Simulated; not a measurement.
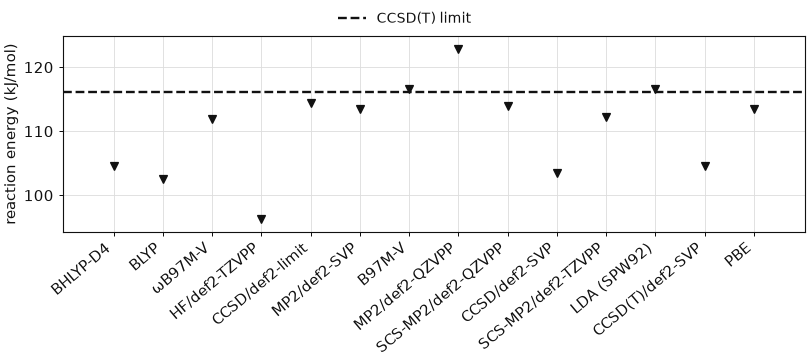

Electronic reaction energy of CH₇B₂N (BCBN) + SiH₄O (O[SiH3]) → CH₇BOSi (BCO[SiH3]) + BNH₄ (BN) (SMILES in brackets) at several levels (functionals in def2-TZVPP unless a basis is named), isolated molecules at PBE0-D4 triple-zeta geometries, minima by their frequencies, no zero-point or thermal terms. The line is frozen-core CCSD(T) at the basis limit (MP2 extrapolated from triple and quadruple zeta, plus CCSD(T) less MP2 in a smaller set). No dispersion term is added to BLYP and PBE. The distance of MP2/def2-SVP, MP2/def2-QZVPP, SCS-MP2/def2-QZVPP, CCSD/def2-SVP, SCS-MP2/def2-TZVPP and CCSD(T)/def2-SVP to the limit includes basis error.

Question: What range do the values span, the line included?

Answer: From 96.4 kJ/mol (HF/def2-TZVPP) to 122.8 kJ/mol (MP2/def2-QZVPP).

Question: What do zero-point energy and temperature add?

Answer: Zero-point change −4.6 kJ/mol; at 298.15 K and 1 bar the CCSD(T) limit plus thermal terms gives an enthalpy of reaction of 111.8 and a free energy of 115.6 kJ/mol (harmonic PBE0-D4 modes, ideal gas).

Caveats: one conformer of each flexible molecule.
